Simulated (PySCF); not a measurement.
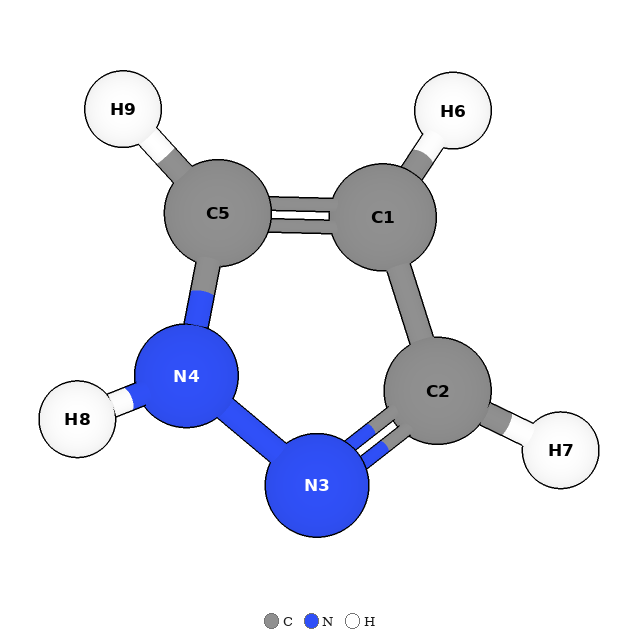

The atoms are numbered. Computed geometry: PBE0-D3(BJ)/def2-SVP optimisation. No frequency run is at hand to confirm it as a minimum.

Give these bond angles: C2–C1–C5, C2–C1–H6, C5–C1–H6, C1–C2–N3, C1–C2–H7, N3–C2–H7, C2–N3–N4, N3–N4–C5, N3–N4–H8, C5–N4–H8, C1–C5–N4, C1–C5–H9, N4–C5–H9.

```
   angle  degrees
C2–C1–C5    104.2
C2–C1–H6    128.4
C5–C1–H6    127.4
C1–C2–N3    111.7
C1–C2–H7    128.5
N3–C2–H7    119.8
C2–N3–N4    104.6
N3–N4–C5    113.6
N3–N4–H8    119.2
C5–N4–H8    127.2
C1–C5–N4    106.0
C1–C5–H9    132.0
N4–C5–H9    122.1
```

Time and hardware: the PBE0-D3(BJ)/def2-SVP geometry optimisation behind this (9 atoms in its input) took 18 s of wall time on one thread of AMD EPYC 7R13, with a peak memory of 0.38 GiB. The host was shared, so the time is rough.
